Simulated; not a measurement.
# SmTl2Ge2, from a guessed structure to a relaxed one, part 2 of 2

Starting from a made-up structure for SmTl2Ge2, the aim is the relaxed cell, its shortest contacts and, where a second run follows, its electronic structure.

DFT, PBEsol, plane-wave PAW, default files, scalar-relativistic, ferromagnetic start, cell and ions relaxed at zero pressure (the session's first sound run).

So far: Starting point; Relaxing cell and atoms. The relaxed cell has a = 4.436, c = 13.122 Å (conventional setting).

In doubt: a part-filled 4f shell, where there is one, can sit in one of many states, so energies may not be the lowest and differences between runs may mislead; derivatives with an open 4f shell can jump between states, which bears on forces and vibrations.

## (3) Electronic structure of the relaxed cell

A second self-consistent run takes a narrower smearing and the mesh shown in its input; the bands follow along the standard path of the relaxed lattice.

This step: DFT, PBEsol, plane-wave PAW, default files, scalar-relativistic, ferromagnetic start, bands and density of states at the relaxed cell.

File input.yaml:

```yaml
crystal:
  lattice:
    - [-2.2180022964, 2.2180022964, 6.5607759175]
    - [2.2180022964, -2.2180022964, 6.5607759175]
    - [2.2180022964, 2.2180022964, -6.5607759175]
  atoms:
    - { symbol: Tl, position: [0.25, 0.75, 0.5] }
    - { symbol: Tl, position: [0.75, 0.25, 0.5] }
    - { symbol: Sm, position: [0.0, 0.0, 0.0], spin: 5.7 }
    - { symbol: Ge, position: [0.5915503759, 0.5915503759, 0.0] }
    - { symbol: Ge, position: [0.4084496241, 0.4084496241, 0.0] }
magnetization:
  spin_polarized: true
kpoints:
  mp_grid: { grid: [10, 10, 10] }
  band_path:
    path:
      - [[0.0, 0.0, 0.0], [0.0, 0.0, 0.5], [-0.0571457, 0.0571457, 0.5], [-0.27857285, 0.27857285, 0.27857285], [0.0, 0.0, 0.0], [0.5, 0.5, -0.5], [0.27857285, 0.72142715, -0.27857285], [0.0, 0.5, 0.0], [0.25, 0.25, 0.25], [0.5, 0.5, -0.0571457], [0.5, 0.5, -0.5]]
      - [[0.0, 0.0, 0.5], [0.25, 0.25, 0.25]]
    npoints: 7
scf:
  occupations: { method: fermi_dirac, width: 0.03 }
  n_extra_bands: 12
hamiltonian:
  xc: pbesol
  pseudopotentials: { kind: paw }
output:
  forces: true
  stress: true
  write_bands: true
  dos: { projected: true }
  write_density: true
  write_potential: true
  elf: true
  volumetric_format: npy
```

Run with:

```
$ dft run input.yaml --threads 4 --pin off --max-ram 10240MiB --backend cpu --events-out ev --progress --plain --runs-dir out
```

Numbers of over 12 decimals in the logs are rounded to 6 here.

The log of the run:

```text
Warning: where this run starts from atoms, the 4f shell of Sm (site 2, from 0) starts with a moment of 5.22 μB, by Hund's first rule and in the place of the 5.70 μB that the deck gives it, the electrons of either spin spread evenly over its orbitals. The first iterations hold it so, then one of them chooses the order of the orbitals in the run's own bands; that SCF has its whole band count from the start. To start from spheres of the given moment, with no order chosen, type scf.initial_density.shell_occupations: []
Sm: projections on atomic orbitals take those of the free atom [Kr 4d10] 4f6 5s2 5p6 5d0 6s2, of charge +0.00 (hamiltonian.pseudopotentials.projection_atoms); the dataset's partial waves leave at most 1.0e-3 of an orbital's norm unspanned inside its sphere
[...]
Crystal: 5 atoms, lattice volume = 129.104 Å³
Basis set: ecut = 420 eV, 2541 PW (Γ), exchange–correlation on 100×100×100 points (8 copies of the dense FFT grid, shifted against one another)
Bands: 47, of which v1, the nominal top of the filled ones, is band 35 counted from 1 (34 counted from 0)
Symmetry: 16 space group operations
[...]
k-points: 102 of 1000
[...]
SCF iter   1: F=—  HF=-39255.597471 eV  |F-HF|=—  |Δ(HF+E_count)|=         —  Δρ=4.18e-2 (↑4.18e-2 ↓1.59e-2)  dr2=7.19e0  dr2_m=4.13e-1  M=5.839 μB ∫|m|=5.916 μB  β_m=0.30  ethr=3.10e-3  ⟨swp⟩=6.0  Hψ=33306  notcnv=0  defer=27
[...]
SCF iter   6: F=—  HF=-39243.819006 eV  |F-HF|=—  |Δ(HF+E_count)|=         —  Δρ=4.37e-3 (↑4.37e-3 ↓3.34e-4)  dr2=3.96e-3  dr2_m=5.61e-3  M=5.896 μB ∫|m|=5.990 μB  β_m=0.89  ethr=8.33e-6  ⟨swp⟩=2.1  Hψ=18491  notcnv=0  defer=744
[...]
iteration 6: the lowest order of the open f orbitals that was found in this iteration's bands is taken; the next order that was found lies 5 meV over it there
SCF iter   7: F=—  HF=-39243.820186 eV  |F-HF|=—  |Δ(HF+E_count)|=         —  Δρ=9.27e-3 (↑9.27e-3 ↓6.12e-4)  dr2=1.39e-1  dr2_m=2.54e-2  M=5.770 μB ∫|m|=5.870 μB  β_m=0.89  ethr=5.65e-6  ⟨swp⟩=2.3  Hψ=18638  notcnv=0  defer=850
[...]
SCF iter  18: F=-39243.817631 eV  HF=-39243.817632 eV  |F-HF|=2.68e-8  |Δ(HF+E_count)|=   9.27e-9  Δρ=4.11e-6 (↑4.11e-6 ↓2.61e-7)  dr2=2.67e-8  dr2_m=5.02e-9  M=5.878 μB ∫|m|=5.974 μB  ethr=1.25e-11  ⟨swp⟩=13.1  Hψ=69404  notcnv=0
SCF 1 converged in 18 iterations: F = -39243.817631 eV  dr2 = 2.67e-8
[...]
NSCF: frozen V_eff on 79 k-points
SCF converged after 18 iterations
Magnetization: 5.8779 μB (37.9390 up, 32.0610 down)
Absolute magnetization: 5.9746 μB (∫|ρ↑−ρ↓|, with the PAW one-centre terms)
[...]
Per-site moments (μB) at R_I (Å): [(-0.000583574, 1.254041), (-0.000583574, 1.254041), (5.740371, 1.385543), (-0.011058, 0.991058), (-0.011058, 0.991058)]
Free energy (F): -39243.817631 eV
[...]
Internal energy: -39243.772023 eV  (E = F + TS)
E sigma→0 (E₀):  -39243.794827 eV
Entropy (-TS):   -0.045609 eV (-9.122 meV/atom)
Fermi energy:    10.770222 eV
[...]
--- Forces (eV/Å), atoms counted from 1 ---
  atom   1  Tl    -0.00000000    -0.00000000     0.00000000
  atom   2  Tl     0.00000000    -0.00000000     0.00000000
  atom   3  Sm     0.00000000     0.00000000    -0.00000000
  atom   4  Ge     0.00000000    -0.00000000     0.01235073
  atom   5  Ge     0.00000000     0.00000000    -0.01235073
  max |Σ_I F_I| component: 3.82e-17 eV/Å
--- Stress (GPa, compression-positive) ---
        0.026669       0.000000      -0.000000
        0.000000       0.026669      -0.000000
        0.000000      -0.000000      -0.166678
  P = ⅓ Tr σ = -0.0378 GPa (-0.378 kbar)
--- Band table (eV; the first three rows and the last of 204) ---
  k-point 0 ↑: bands = [... 31 lower, 9.9022, 10.4871, 10.5749, 10.5866, 10.6542, 10.6542, 10.7521, 11.0391, ... 8 higher]
  k-point 1 ↑: bands = [... 31 lower, 10.4843, 10.4884, 10.5383, 10.5952, 10.6370, 10.6841, 10.7679, 10.7814, ... 8 higher]
  k-point 2 ↑: bands = [... 31 lower, 10.4685, 10.5370, 10.5952, 10.6099, 10.6832, 10.7053, 10.7375, 11.3954, ... 8 higher]
  k-point 101 ↓: bands = [... 31 lower, 11.5647, 11.5647, 11.7664, 12.1300, 12.5399, 12.5399, 13.3341, 14.1298, ... 8 higher]
```

Run time: 92 s. Hardware: 4 threads of Intel Xeon Platinum 8259CL at 2.50GHz (Skylake/Cascade Lake), shared host; peak memory 1.2 GiB; 5.6 min of CPU time.

This step gave:

```
free energy             : -39243.8176 eV
energy at zero smearing : -39243.7948 eV
smearing term TS        : 0.04561 eV
Fermi energy            : 10.77 eV
magnetization           : 5.878 μB
absolute magnetization  : 5.975 μB
site moments            : -5.84e-4, -5.84e-4, 5.740, -0.01106, -0.01106 μB
pressure                : -0.03778 GPa
```

bands.tsv at the labelled points (eV, zero at the Fermi level; the bands that come nearest the Fermi level along the path):

```tsv
point	band_35_up	band_36_up	band_37_up	band_38_up	band_39_up	band_30_dn	band_31_dn	band_32_dn
Γ	-0.12	-0.12	-0.02	0.27	0.27	-0.50	-0.50	0.22
X	-0.19	-0.11	-0.07	0.00	0.02	-2.28	-1.30	-0.49
Y	-0.20	-0.11	-0.07	0.00	0.02	-2.22	-1.24	-0.49
S	-0.07	-0.04	0.00	0.22	0.76	-0.71	-0.14	0.91
Γ	-0.12	-0.12	-0.02	0.27	0.27	-0.50	-0.50	0.22
Z	-0.11	-0.11	-0.10	0.57	0.57	-1.84	0.79	0.79
S1	-0.07	-0.04	0.00	0.22	0.76	-0.71	-0.14	0.91
N	-0.04	-0.03	0.02	0.84	0.93	-1.57	0.66	0.94
P	-0.13	-0.13	-0.13	0.00	0.20	-2.57	-1.60	0.24
Y1	-0.20	-0.11	-0.07	0.00	0.02	-2.22	-1.24	-0.49
Z	-0.11	-0.11	-0.10	0.57	0.57	-1.84	0.79	0.79
X	-0.19	-0.11	-0.07	0.00	0.02	-2.28	-1.30	-0.49
P	-0.13	-0.13	-0.13	0.00	0.20	-2.57	-1.60	0.24
```

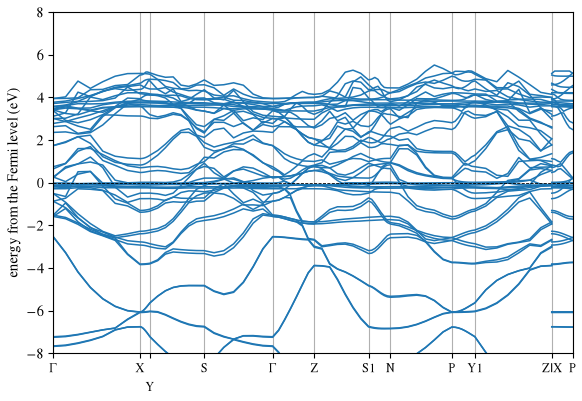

Bands along the path. 50 bands lie wholly below the window drawn.

Counts of states for the cell as run, both spins, by energy window (eV from the Fermi level):

```
from  to  total
  -8  -7   0.85
  -7  -6   1.32
  -6  -5   1.60
  -5  -4   0.83
  -4  -3   0.88
  -3  -2   2.66
  -2  -1   2.74
  -1   0   8.20
   0   1   3.45
   1   2   2.60
   2   3   3.38
```

Below -8 eV lie 51.2 more states.

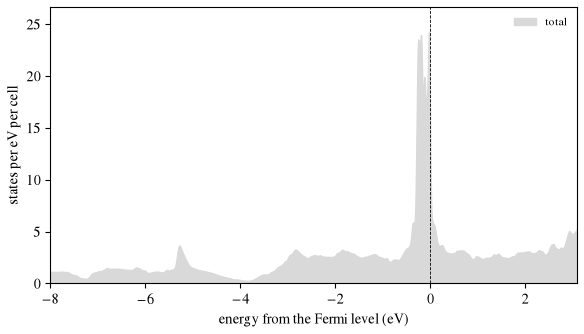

Total density of states, smoothed over about 0.04 eV.

Site moment by atom:

```tsv
atom	site moment (μB)
Tl1	0.00
Tl2	0.00
Sm3	5.74
Ge4	-0.01
Ge5	-0.01
```

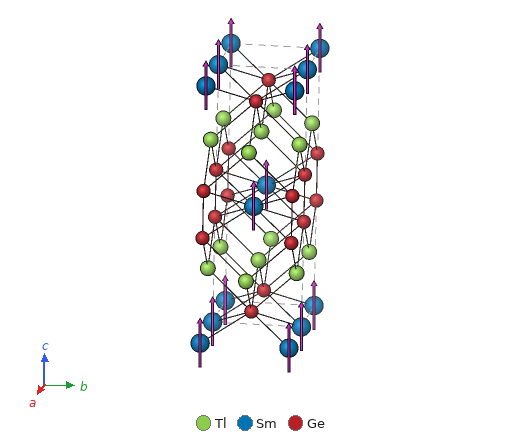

Site moment as arrows, the longest 5.74 μB. Up and down stand for the sign. Arrows give size and sign along the axis of quantisation, drawn up and down the page. 2×1×1 conventional cells are drawn. Some periodic images of atoms are drawn too.

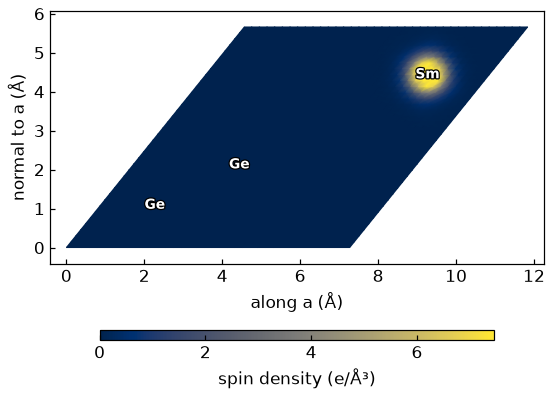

Spin density in the ab plane of the cell as run, not the conventional one, at fractional z = 0.000, with atoms of Sm and Ge within 0.2 Å of it. The map starts off the cell's origin, so that atoms lie inside it.

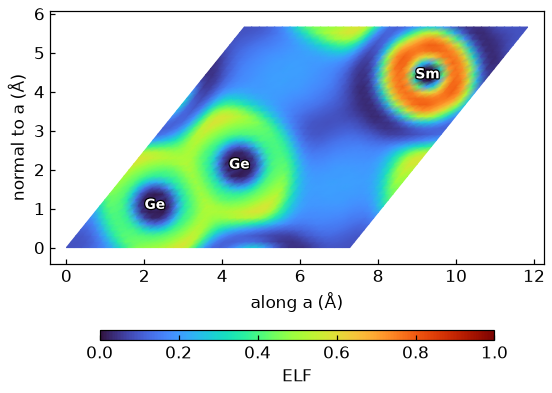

ELF in the ab plane of the cell as run, not the conventional one, at fractional z = 0.000, with atoms of Sm and Ge within 0.2 Å of it. It is the smooth field of the valence electrons, not physical close to the nuclei. The map starts off the cell's origin, so that atoms lie inside it.

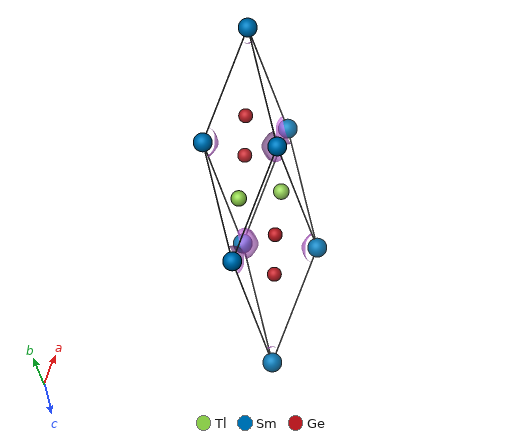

Surface of ELF = 0.71. Drawn on the cell as run, not the conventional one.

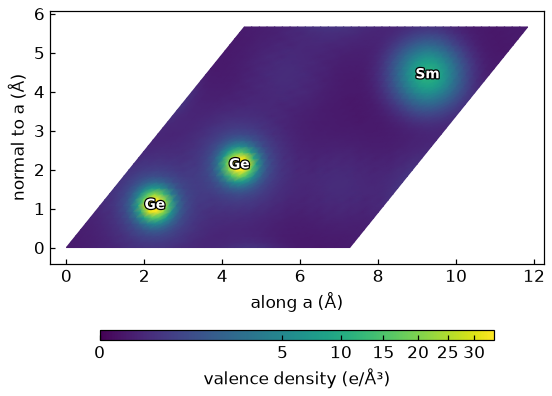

Valence density in the ab plane of the cell as run, not the conventional one, at fractional z = 0.000, with atoms of Sm and Ge within 0.2 Å of it. It is the smooth field of the valence electrons, not physical close to the nuclei. The map starts off the cell's origin, so that atoms lie inside it. The colour scale is stretched toward low values.

## (4) Outcome

```
space group, relaxed : I4/mmm
conventional cell    : a = 4.436, b = 4.436, c = 13.122 Å; α = 90.0°, β = 90.0°, γ = 90.0°
volume per atom      : 25.82 Å³ (guess 23.22)
total moment         : 5.92 μB in the cell of 5 atoms
```

SmTl2Ge2 relaxes to I4/mmm with a = 4.436, b = 4.436 and c = 13.122 Å. The guessed volume was 10 % too small. The space group I4/mmm was held in the relaxation, so the end point is a stationary structure within it and may be a saddle against distortions or other arrangements. The input starts from parallel moments, and no other start was typed. The f shell may be open and has no Hubbard U, so its place in energy and the volume are uncertain. The electronic state may lie above the lowest one. Bands cross the Fermi level, so it is a metal or semimetal at this level. On the 10×10×10 mesh with the narrower smearing (relaxed on 8×8×8) the largest force component is 0.012 eV/Å and the largest stress component is 0.167 GPa, against the relaxation's thresholds of 0.015 eV/Å and 0.05 GPa. The cutoff wasn't tested. A vector of the cell changed its length by 10 %, more than the volume shows. Spin-orbit coupling is left out, which can matter for elements this heavy. No dispersion term is used, so weakly bound directions may come out too long. Nothing here tests whether the compound is stable against decomposition.

[Logs are printed without paths, hosts, clocks, repeated set-up lines and the standing remarks that a program may print on its own settings, such as how far it seeks lower states.]

[Hosts, paths, dates, database ids (printed as entryN), source tags and the programs' standing remarks are cut or masked in the printed files.]
